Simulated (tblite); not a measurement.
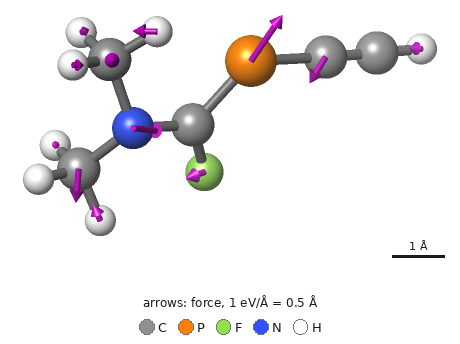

Starting geometry of C$_{5}$H$_{7}$FNP with the computed forces as purple arrows. A ball-and-stick model, seen at a tilt.

All numbers below come from GFN2-xTB geometry optimisation, gas phase (tblite). 

Is this structure relaxed? If not, where do the atoms go?

Answer. It isn't relaxed: the largest force vector, on the N atom, is 2.34 eV/Å. The final displacements have little in common with the starting forces (cosine between the two patterns 0.24). After 87 geometry steps the energy has fallen by 77.5 kJ/mol. An H atom moves most after the best rigid fit: 0.70 Å. By element the largest moves are H 0.70 Å, P 0.61 Å, F 0.39 Å, C 0.39 Å, N 0.35 Å. Among the contacts that change: C–N 1.434 → 1.358 Å, C–P 1.796 → 1.753 Å, C–P 1.680 → 1.710 Å, C–H 1.117 → 1.087 Å. Bond angles that change, for instance: C–P–C 118.8° → 97.8°, C–N–C 111.2° → 121.9°, F–C–N 122.5° → 113.4°. The run took 0.56 s on 1 thread of Arm Neoverse V1, on a shared host.
